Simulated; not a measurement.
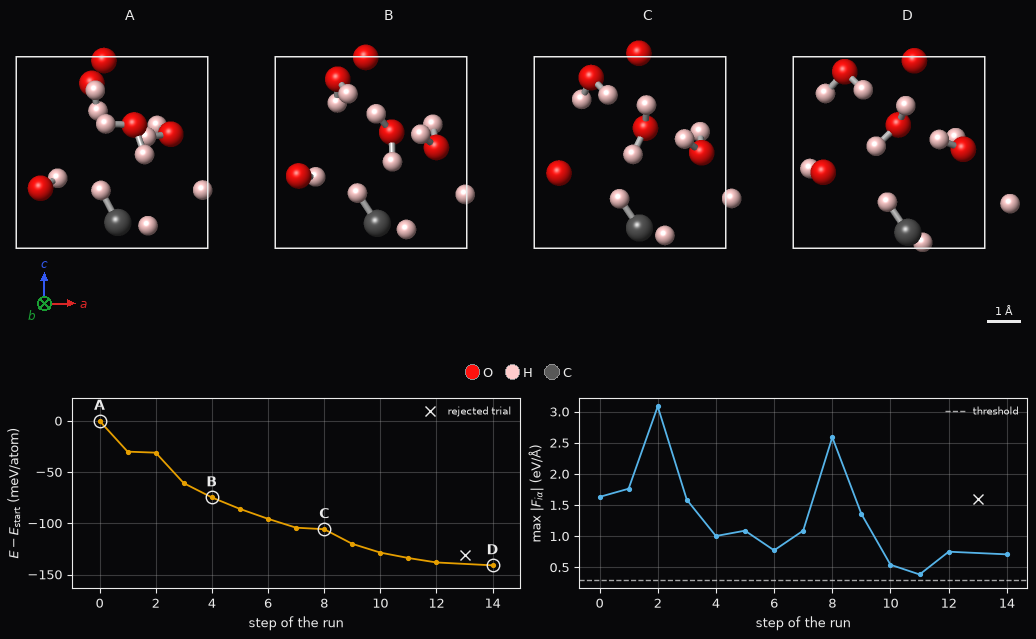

Frames of a relaxation of an amorphous cell of composition H₁₀CO₅, marked on the history of the run. The picture is a ball-and-stick view of the cell of the calculation, seen along the b axis.

The cell holds 4 H2O + 1 H2CO. The run prepares the start of a later molecular dynamics calculation, from a guessed geometry.

Computed with DFT PBE-D3(BJ), scalar-relativistic, plane waves, PAW. (plane-wave cutoff 420 eV; k-point mesh 1 × 1 × 1; occupations fermi dirac; smearing width 0.02 eV; no spin polarisation; atoms relaxed in a fixed cell; force threshold 0.3 eV/Å; at most 15 steps)

### Describe the path.

The relaxation stopped without meeting its thresholds, so the last structure isn't shown to be converged. It used up its limit of 15 steps. Over 13 accepted moves (14 points after the start) the energy falls by 141 meV per atom. The largest force component goes from 1.6 to 0.71 eV/Å. The line search rejected the trial step at point 13 of the run, counted from 0. The atom that moves furthest is an H atom (1.62 Å roughly along [−3 0 1]). Largest moves by element: H 1.62 Å, O 1.06 Å, C 0.81 Å. The cell stays as it was. Near-neighbour distances that change, for instance: H–O 0.969 → 0.992 Å, C–H 1.104 → 1.110 Å, C–O 1.220 → 1.224 Å. Among the angles between lasting bonds that change: H–O–H 104.0° → 106.9°. The run took 17 s on 1 thread of Arm Neoverse V1, on a shared host, peak memory 0.3 GiB. From step 0 to 4: an H atom moves most (0.65 Å), energy −74.7 meV per atom. From step 4 to 8: an H atom moves most (0.64 Å), energy −31.0 meV per atom. From step 8 to 14: an H atom moves most (0.74 Å), energy −35.3 meV per atom.

| step | E − E(0), meV/atom | largest force component, eV/Å | note |
| --- | --- | --- | --- |
| 0 | 0.00 | 1.6309 |  |
| 1 | -30.05 | 1.7629 |  |
| 2 | -31.02 | 3.0846 |  |
| 3 | -60.82 | 1.5857 |  |
| 4 | -74.74 | 1.0030 |  |
| 5 | -85.94 | 1.0890 |  |
| 6 | -95.60 | 0.7730 |  |
| 7 | -104.27 | 1.0897 |  |
| 8 | -105.75 | 2.5893 |  |
| 9 | -120.04 | 1.3575 |  |
| 10 | -128.58 | 0.5417 |  |
| 11 | -133.88 | 0.3856 |  |
| 12 | -138.21 | 0.7513 |  |
| 13 | -131.29 | 1.6014 | rejected |
| 14 | -141.03 | 0.7086 |  |

Limits of the set-up: the program's low-accuracy preset was used; the periodic images lie only 5.8 Å apart, so the values are limited by the cell's size.
